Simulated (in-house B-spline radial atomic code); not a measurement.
System: Og⁴⁰⁺ in [Xe] 4f14 5d10. All runs are linear response, non-relativistic, without spin-orbit coupling, computed with an in-house B-spline radial code. Wanted, and plotted below: the lowest ¹P (full response) and ³P (Tamm-Dancoff) excitations, 5d→5f, by BLYP, BP86, CAM-B3LYP, PBE, RPBE and TDHF.

The ¹P energy runs from 273.1 eV (BLYP) to 273.5 eV (TDHF), the ³P energy from 220.9 eV (BLYP) to 221.3 eV (BP86). The gap between the two (full singlet less Tamm-Dancoff triplet) is smallest for BP86 (51.9 eV) and largest for TDHF (52.5 eV). Relativity, absent here, matters at this nuclear charge. Spin-orbit splitting, absent here, is large and would split and mix these terms.

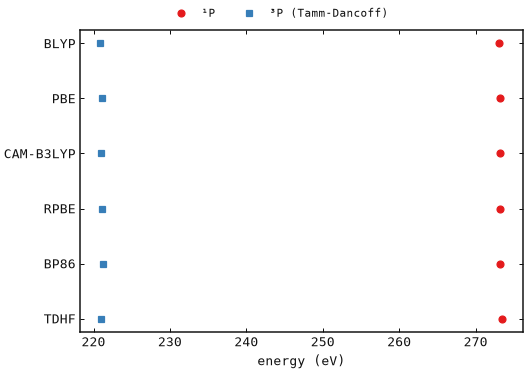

Run times: 6 timed runs behind this needed 2.1 to 3.1 s of wall time each (median 2.1 s), on one thread of Intel Xeon 6975P-C (Granite Rapids). The hosts were shared with other jobs, which can slow a run.
